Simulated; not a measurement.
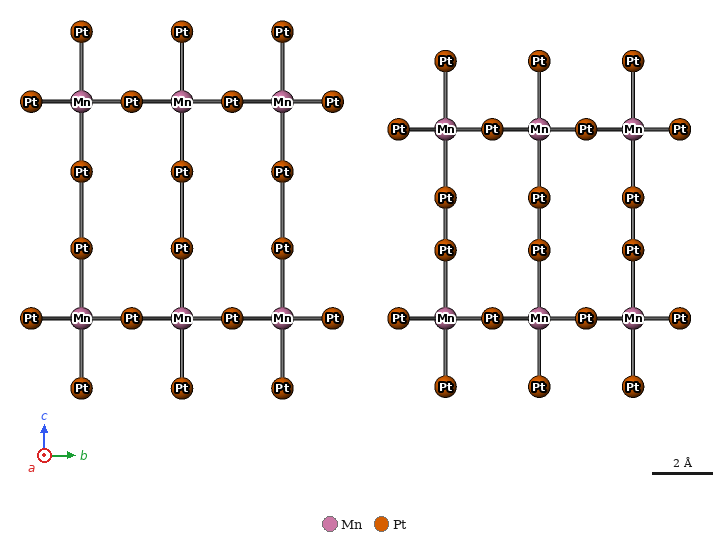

Two geometries of crystalline MnPt₃ (a generated structure, set up in P4/mmm) (coarse preliminary run), drawn at one scale. One is the start of a relaxation, the other its converged end. A ball-and-stick model of the cell of the calculation, repeated 1 × 2 × 1 with one cell outlined, seen along the a axis.

These are results of an electronic-structure code, DFT PBE, scalar-relativistic, plane waves, PAW, not measurements. (plane-wave cutoff 420 eV; k-point mesh 6 × 6 × 4; occupations gaussian; smearing width 0.1 eV; collinear spin; cell and atoms relaxed; force threshold 0.04 eV/Å; at most 70 steps)

> Which geometry has the lower energy?

The left one is the relaxed one. The energy falls by 2926 meV per atom in 6 accepted moves (8 points after the start). The largest force component goes from 49 to 0.0017 eV/Å. Pressure: 109.08 GPa at the start and 0.12 GPa at the end. The SCF was repeated twice at an unchanged geometry on a basis and grid sized afresh for the cell, which shifted the energy by 9.4 meV per atom at most. The largest moves relative to the cell, 0.28 Å, are those of Pt atoms. Mn stays in place. The drawn cell changes as follows: a = b 3.145 → 3.370 Å (+7.1 %), c 6.341 → 7.271 Å (+14.7 %); the volume changes by +31.6 %. Among the contacts that change: Pt–Pt 1.763 → 2.578 Å, Mn–Pt 2.224 → 2.383 Å, Mn–Pt 2.289 → 2.346 Å. The space group stays P4/mmm (No. 123). The run took 2.2 min on 1 thread of AMD EPYC 7R43 64-Core Processor (Zen 3), with other jobs on the host, peak memory 0.52 GiB.
